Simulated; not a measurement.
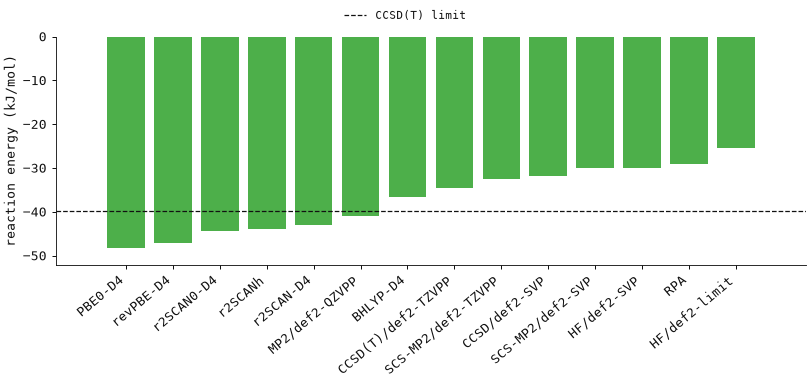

Electronic reaction energy of BGeNH₅OCl (NB(Cl)[O][GeH3]) + CH₄Se (C[SeH]) → CH₆GeSe (C[Se][GeH3]) + BNH₃OCl (NB(O)Cl) (SMILES in brackets) at several levels (functionals in def2-TZVPP unless a basis is named), isolated molecules at PBE0-D4 triple-zeta geometries, minima by their frequencies, no zero-point or thermal terms. The line is frozen-core CCSD(T) at the basis limit (MP2 extrapolated from triple and quadruple zeta, plus CCSD(T) less MP2 in a smaller set). RPA holds a correlation term that converges slowly with the basis, so part of the distance to the limit is basis error. No dispersion term is added to r2SCANh. The distance of MP2/def2-QZVPP, CCSD(T)/def2-TZVPP, SCS-MP2/def2-TZVPP, CCSD/def2-SVP, SCS-MP2/def2-SVP and HF/def2-SVP to the limit includes basis error. The limit lies 5.5 kJ/mol from CCSD(T)/def2-TZVPP, so the line itself is uncertain by a part of that.

> Which level comes closest to the line (CCSD(T) limit), and which misses most?

Closest MP2/def2-QZVPP (−41.1 kJ/mol), against −39.9 kJ/mol; farthest HF/def2-limit (−25.5 kJ/mol).

> What range do the values span, the line included?

From −48.3 kJ/mol (PBE0-D4) to −25.5 kJ/mol (HF/def2-limit).

Caveats: no scalar relativity up to krypton; outer-core shells are correlated without core-valence functions, which makes the correlated values less sure; one conformer of each flexible molecule.
